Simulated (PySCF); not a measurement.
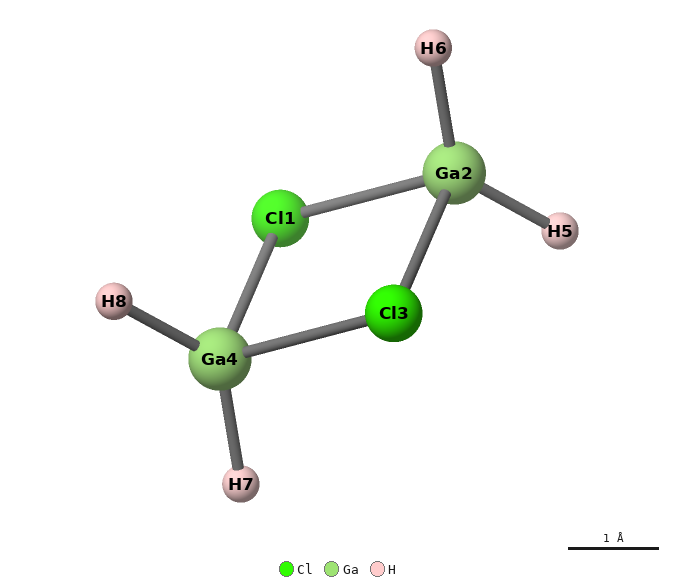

Numbered structure. Computed geometry: PBE0-D3(BJ)/def2-SVP optimisation. No frequency run is at hand to confirm it as a minimum.

Give the bond lengths.

```tsv
bond	length (Å)
Cl1–Ga2	2.371
Cl1–Ga4	2.377
Ga2–Cl3	2.377
Ga2–H5	1.554
Ga2–H6	1.554
Cl3–Ga4	2.371
Ga4–H7	1.554
Ga4–H8	1.554
```

The PBE0-D3(BJ)/def2-SVP geometry optimisation behind this (8 atoms in its input) took 60 s of wall time on one thread of AMD EPYC 7B13, with a peak memory of 0.52 GiB. The host was shared with other jobs, which can slow a run.
